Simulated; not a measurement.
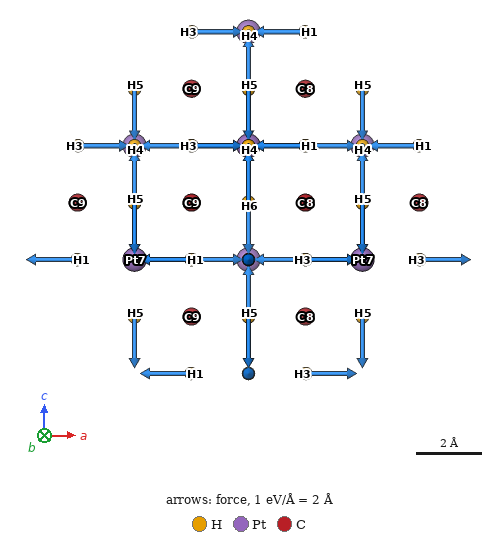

Starting geometry of solid H₆PtC₂ (a generated structure, set up in Fm-3m) (coarse preliminary run) with the computed forces as blue arrows. The picture is a ball-and-stick view of the atoms within 5.8 Å of the atom that moves most (axes of the conventional cell (4 times the calculation's cell)), seen along the b axis. Lengths and directions refer to the drawn axes.

Method: DFT PBE, scalar-relativistic, plane waves, PAW.

Input file:
```yaml
crystal:
  lattice:
    - [0.0, 3.53463651, 3.53463651]
    - [3.53463651, 0.0, 3.53463651]
    - [3.53463651, 3.53463651, 0.0]
  atoms:
    - { symbol: H, position: [0.7518, 0.2482, 0.2482] }
    - { symbol: H, position: [0.2482, 0.7518, 0.2482] }
    - { symbol: H, position: [0.2482, 0.7518, 0.7518] }
    - { symbol: H, position: [0.7518, 0.2482, 0.7518] }
    - { symbol: H, position: [0.2482, 0.2482, 0.7518] }
    - { symbol: H, position: [0.7518, 0.7518, 0.2482] }
    - { symbol: Pt, position: [0.0, 0.0, 0.0] }
    - { symbol: C, position: [0.25, 0.25, 0.25] }
    - { symbol: C, position: [0.75, 0.75, 0.75] }
basis:
  ecutwfc: 420
kpoints:
  mp_grid: { grid: [4, 4, 4] }
hamiltonian:
  xc: pbe
scf:
  occupations: { method: gaussian, width: 0.1 }
  lower_state_search: "off"
output:
  forces: true
  stress: true
  eigenvalues: true
relax:
  adjacent_minimum: "off"
  f_tol: 0.04
  max_steps: 70
  cell: { stress_tol: 0.4 }
```

Run as
```bash
dft run input.yaml --threads 1 --pin off --max-ram 2048MiB --backend cpu --events-out ev --progress --plain --runs-dir out
```

What follows when this structure is relaxed?

It isn't relaxed: the largest force vector, on H atoms, is 0.80 eV/Å. Measured relative to the changing cell, the final displacements run against the starting forces (cosine between the two patterns −1.00). After 7 accepted moves (8 points after the start) the energy has fallen by 218 meV per atom. The largest force component goes from 0.8 to under 0.0001 eV/Å. The pressure goes from −14.74 to −0.34 GPa. At 1 point the geometry stayed and the basis and grid were re-selected for the new cell (energy shift of 2.3 meV per atom at most each time). The largest moves relative to the cell, 0.39 Å, are those of H1, H2, H3, H4, H5 and H6. H5 goes along +c. C and Pt stay in place. The drawn cell changes as follows: a = b = c 7.069 → 5.843 Å (−17.3 %); the volume changes by −43.5 %. Some distances before and after: Pt7–C8 3.061 → 2.530 Å, H1–Pt7 1.755 → 1.839 Å. New near contacts form: Pt7–C8 (3.06 → 2.53 Å), Pt7–C9 (3.06 → 2.53 Å). The space group stays Fm-3m (No. 225). Cost: 13 s on 1 thread of Arm Neoverse V1, with other jobs on the host, peak memory 0.33 GiB.
